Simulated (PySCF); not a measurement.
## Run report: C3H4FNSe2, spin–spin coupling calculation

C3H4FNSe2, computed with PBE0/pcseg-1 indirect spin-spin coupling, non-relativistic, gas phase (PySCF 2.14.0).

The geometry comes from this level: GFN2-xTB. Figures and captions count atoms from 1; the log counts them from 0 in places.

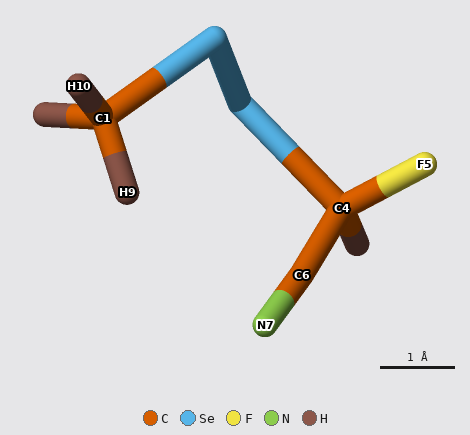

*The input geometry (stick view, seen at a tilt; atoms are numbered from 1 in the order of the input).*

Bond lengths as drawn: C–C 1.44 Å, C–F 1.36 Å, C–H 1.09 to 1.10 Å, C–N 1.14 Å, C–Se 1.97 to 2.04 Å and Se–Se 2.28 Å.

## Input file
```
{"job": {"kind": "j", "xc": "PBE0", "basis": "pcseg-1"}, "charge": 0, "multiplicity": 1}
C      2.027407     0.408337     0.881107
Se     0.978844    -1.193298     1.347427
Se    -0.100760    -1.582257    -0.618254
C     -1.852866    -0.565359    -0.356963
F     -2.536923    -1.133309     0.670063
C     -1.533497     0.811474    -0.107829
N     -1.206689     1.890289     0.085935
H      2.604660     0.209701    -0.017228
H      1.359421     1.252259     0.734317
H      2.692486     0.599374     1.717679
H     -2.426660    -0.694540    -1.282376
```

The first line tells a small driver script what to run in PySCF; the rest is the geometry in Å.

Run on 1 CPU thread, shared host.

Run as:
```bash
OMP_NUM_THREADS=1 python <driver script> task.json out
```

## Log
```
coarse grid: 50512 points
cycle   1  E = -5072.8433184049  dE = -1.014e+00  |g| = 5.998e-01  |ddm| = 3.740e+00
cycle   2  E = -5072.5800478795  dE =  2.633e-01  |g| = 1.261e+00  |ddm| = 1.486e+00
cycle   3  E = -5072.9193470560  dE = -3.393e-01  |g| = 1.569e-01  |ddm| = 1.044e+00
cycle   4  E = -5072.9236853592  dE = -4.338e-03  |g| = 6.431e-02  |ddm| = 1.554e-01
cycle   5  E = -5072.9245007767  dE = -8.154e-04  |g| = 1.040e-02  |ddm| = 5.372e-02
cycle   6  E = -5072.9245267486  dE = -2.597e-05  |g| = 3.562e-03  |ddm| = 1.707e-02
cycle   7  E = -5072.9245305352  dE = -3.787e-06  |g| = 7.706e-04  |ddm| = 5.813e-03
final grid: 103856 points
cycle   8  E = -5072.9245470548  dE =  3.813e-08  |g| = 1.006e-03  |ddm| = 2.956e-03
cycle   9  E = -5072.9245466420  dE =  4.129e-07  |g| = 1.562e-03  |ddm| = 3.341e-03
cycle  10  E = -5072.9245473558  dE = -7.138e-07  |g| = 3.198e-04  |ddm| = 2.013e-03
cycle  11  E = -5072.9245473783  dE = -2.251e-08  |g| = 4.724e-05  |ddm| = 2.612e-04
cycle  12  E = -5072.9245473788  dE = -5.330e-10  |g| = 6.618e-06  |ddm| = 5.173e-05
```

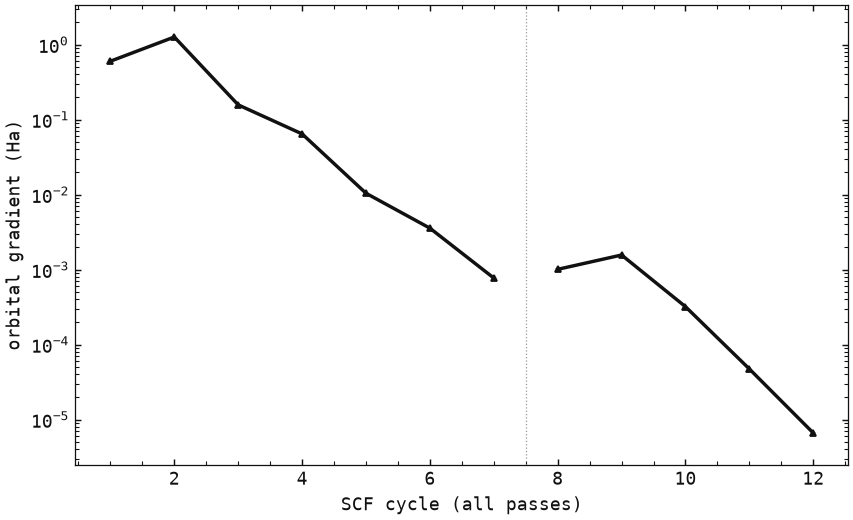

*Convergence of the self-consistent field: orbital gradient against the SCF cycle. The dotted line marks the change from a coarse to the final integration grid.*

The first 7 cycles use a coarse grid, the final grid takes over at cycle 8, and the field converges after 12 cycles in all.

```
converged SCF energy = -5072.9245473788

Indirect spin-spin couplings (Hz)
  i      j    bonds     total        FC       PSO       DSO        SD
  0 C    3 C    3     -0.973    -0.945    -0.001    -0.027         -
  0 C    4 F    4      1.671     1.733     0.270    -0.257    -0.077
  0 C    5 C    4      0.426     0.389    -0.011     0.048         -
  0 C    6 N    5     -0.581    -0.588     0.025    -0.023     0.005
  0 C    7 H    1    148.998   147.491     0.428     1.079         -
  0 C    8 H    1    152.478   151.045     0.341     1.091         -
  0 C    9 H    1    144.346   142.781     0.530     1.035         -
  0 C   10 H    4     -0.202    -0.010     0.124    -0.317         -
  3 C    4 F    1   -252.229  -270.779     6.194     1.306    11.049
  3 C    5 C    1     95.366    96.891    -1.953     0.428         -
  3 C    6 N    2      3.314     3.241     0.050     0.034    -0.011
  3 C    7 H    4      0.684     0.855     0.032    -0.203         -
  3 C    8 H    4      1.052     0.973    -0.068     0.148         -
  3 C    9 H    4     -0.339    -0.127     0.097    -0.309         -
  3 C   10 H    1    186.494   185.245    -0.356     1.605         -
  4 F    5 C    2     26.228    29.381    -3.699     0.276     0.269
  4 F    6 N    3     -1.255    -2.957     0.946     0.107     0.650
  4 F    7 H    5     -0.541     0.239     0.644    -1.312    -0.112
  4 F    8 H    5      0.292     0.403     0.407    -0.325    -0.193
  4 F    9 H    5     -0.776    -0.148     0.584    -1.133    -0.079
  4 F   10 H    2     49.298    44.969     7.298    -0.217    -2.752
  5 C    6 N    1    -30.595   -24.873     0.543    -0.037    -6.228
  5 C   10 H    2     -1.995    -2.132    -0.095     0.232         -
  6 N   10 H    3     -2.173    -1.937    -0.394     0.155     0.004
  7 H    8 H    2     -8.490    -9.115     2.159    -1.534         -
  7 H    9 H    2    -11.139   -11.660     2.253    -1.732         -
  7 H   10 H    5     -0.810    -0.091     0.399    -1.118         -
  8 H    9 H    2    -10.796   -11.324     2.185    -1.657         -
  8 H   10 H    5     -0.156     0.165     0.374    -0.695         -
  9 H   10 H    5     -0.325     0.544     0.669    -1.537         -
```

## Results in brief

| quantity | value |
| --- | --- |
| outcome | converged |
| total energy | −5072.924547 hartree |
| HOMO | −7.15 eV |
| LUMO | −1.51 eV |
| dipole moment | 1.85 D |
| wall time | 29 s |
| peak memory | 0.87 GiB |

## Notes

Settings chosen away from the usual ones: PBE0/pcseg-1. Spin–orbit coupling is left out, which matters for the heavy atoms.

Hardware: one thread of Intel Xeon Platinum 8488C. The machine was shared with other jobs.
